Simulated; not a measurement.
```xyz
7
charge -1, multiplicity 1
B     1.1528    0.3028    1.2750
C     1.0849   -0.9638    0.4661
C    -0.2678   -1.0638   -0.0275
Al   -0.0052    0.7470   -0.4178
H    -0.8998   -1.9317    0.1672
H     1.8326   -1.7585    0.3634
H    -0.2031    1.5768   -1.7876
```

Work out the structure from the coordinates.

Formula C2H3AlB(-). This geometry has C1 symmetry.

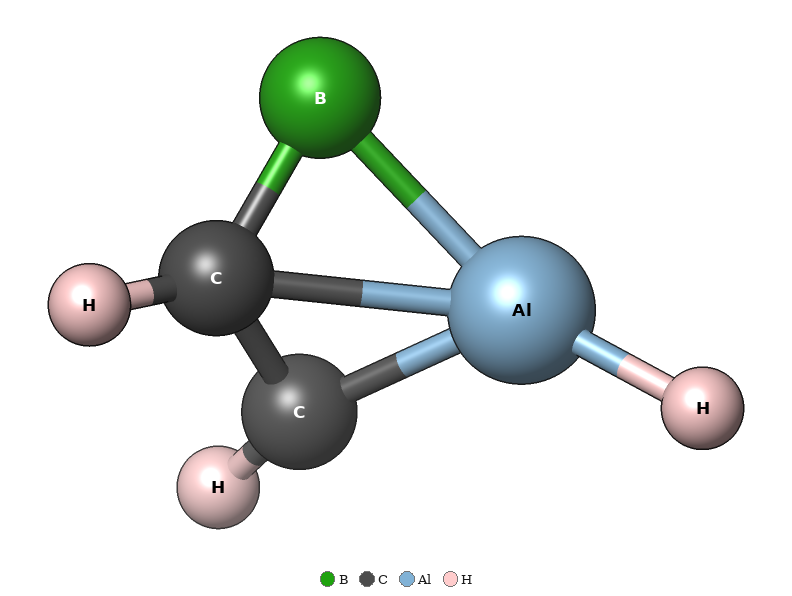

Figure made from data computed with an electronic-structure code.

Timing: a run of the B3LYP-D4/def2-TZVPPD calculation behind this (7 atoms in its input) needed 4.1 s (wall time) on 2 threads of Arm Neoverse V2. The host was shared with other jobs. The program was a development build.
